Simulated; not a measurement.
# Na2H2SO (built on the sites of a database entry of NaHO), mode at Γ of 416.5i cm⁻¹, pattern of space group no. 8: energy from the parent against largest atomic shift, fitted and tested on a withheld row

System: Na2H2SO (built on the sites of a database entry of NaHO), mode at Γ of 416.5i cm⁻¹, pattern of space group no. 8, 2 Na, 2 H, 1 S and 1 O in the cell. Cell as run: a = 6.220, b = 6.220, c = 3.773 Å, angles 90.0, 90.0, 144.3°, 6 atoms. From the study “Na2H2SO (built on the sites of a database entry of NaHO): a soft mode frozen in”.

Method: DFT PBEsol, scalar-relativistic, plane waves, PAW. Settings shared by all rows: cutoff 420 eV, 6×6×6 k-mesh. Each path keeps the symmetry of its pattern, so a lower phase may lie along a pattern not tried. The q mesh stands for a supercell only 7.5 Å across, so branches between the solved wavevectors are rough. The starting cell was built on a prototype and not taken from a measurement, so the phase need not exist.

Results; the value marked ? is withheld:

```
largest atomic shift (Å)  energy from the parent (meV/atom)
                       0                               0.00
                    0.04                              -0.11
                    0.08                              -0.43
                    0.14                              -1.21
                    0.22                              -2.46
                    0.32                                  ?
                    0.45                              -0.11
                     0.6                              13.92
```

**Question.** What energy from the parent should the row at largest atomic shift = 0.32 Å hold? Fit a suitable law to the other rows.

**Law.** Measured from the parent, where it is zero, the energy is expanded in even powers of the amplitude, as for a mode whose two signs are alike. In symbols, E = c2 u² + c4 u⁴ + c6 u⁶, with energy from the parent in meV/atom.

**Fit.** Least squares on 6 rows gives c2 = -69.1213, c4 = 389.127 and c6 = -249.212.

```
largest atomic shift (Å)  computed     fit  computed − fit
                    0.04     -0.11  -0.110           0.000
                    0.08     -0.43  -0.427          -0.003
                    0.14     -1.21  -1.207          -0.003
                    0.22     -2.46  -2.462           0.002
                    0.45     -0.11  -0.110           0.000
                     0.6     13.92  13.920           0.000
```

The quadratic term is negative, so the parent is unstable along this mode; the fit's minimum lies at u = 0.313 Å, 3.27 meV/atom down.

**Prediction.** At largest atomic shift = 0.32 Å the law predicts -3.265 meV/atom. The computed value is -3.24 meV/atom, 0.025 above the prediction (0.8 % of it). The row lies between fitted rows, so this is an interpolation. The miss is 12 times the rms residual of the fit, 0.002.

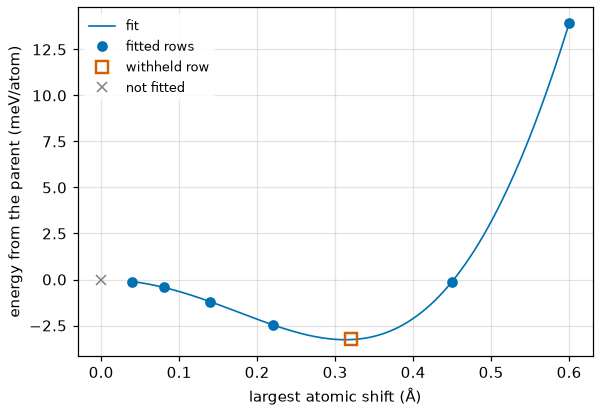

The rows, the fitted law and the withheld row.

Measured cost of this study's runs, whether or not they are used above (PBEsol, Na2H2SO, 6 atoms, k-mesh 6×6×6, cutoff 420 eV), all on 8 threads of Arm Neoverse V1, shared host:

| run | q-mesh | runs | wall time |
| --- | --- | --- | --- |
| SCF | – | 11 | 1.2 to 2.4 s each |
| cell relaxation | – | 3 | 8.5 to 16 s each |
| DFPT phonons | – | 1 | 86 s |
| DFPT phonons | 2×2×2 | 1 | 3.5 min |

[Logs are printed without paths, hosts, clocks, repeated set-up lines and the standing remarks that a program may print on its own settings, such as how far it seeks lower states.]

[Hosts, paths, dates, database ids (printed as entryN), source tags and the programs' standing remarks are cut or masked in the printed files.]
